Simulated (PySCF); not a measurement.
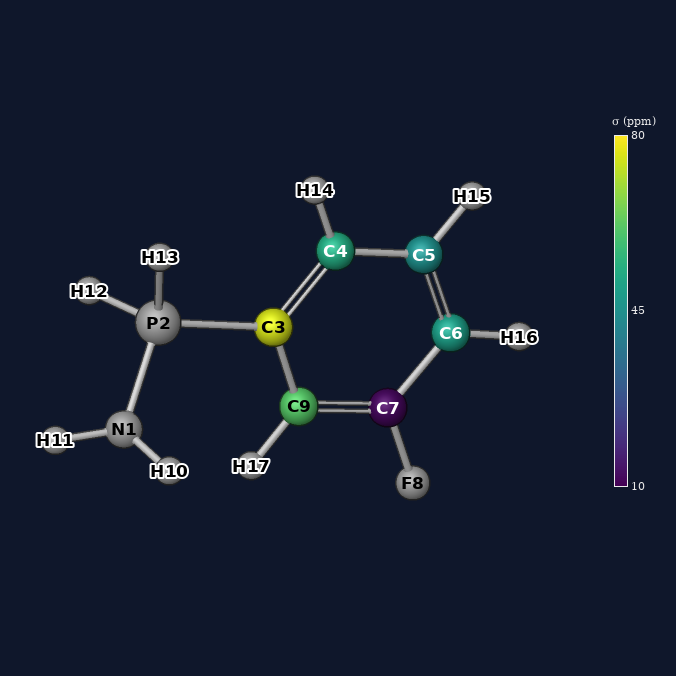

Atoms are coloured by their isotropic NMR shieldings (C only, the others grey). The species has charge +1 and is a spin singlet. The geometry was computed by an optimisation with GFN2-xTB. No frequency run is at hand to confirm it as a minimum. Properties computed with GIAO PBE0/pcSseg-1 NMR shielding, non-relativistic, gas phase (PySCF 2.14.0).

### Which C atom is the most shielded (lowest chemical shift)?

C3 (75.4 ppm).

### Which C atom is the least shielded (highest chemical shift)?

C7 (11.7 ppm).

### How wide is the range of C shifts?

63.7 ppm.

Give the isotropic NMR shieldings of the C atoms atom by atom.

| atom | σ (ppm) |
| --- | --- |
| C3 | 75.4 |
| C4 | 53.2 |
| C5 | 45.1 |
| C6 | 49.5 |
| C7 | 11.7 |
| C9 | 61.5 |

The geometry is semi-empirical. Around P such bond lengths and angles can be off by a tenth of an ångström or more and by several degrees, and values that hang on the shape move with them.

The PBE0/pcSseg-1 NMR shielding run behind this (17 atoms in its input) took 26 s of wall time on one thread of Arm Neoverse V2, with a peak memory of 0.92 GiB. The host was shared with other jobs.
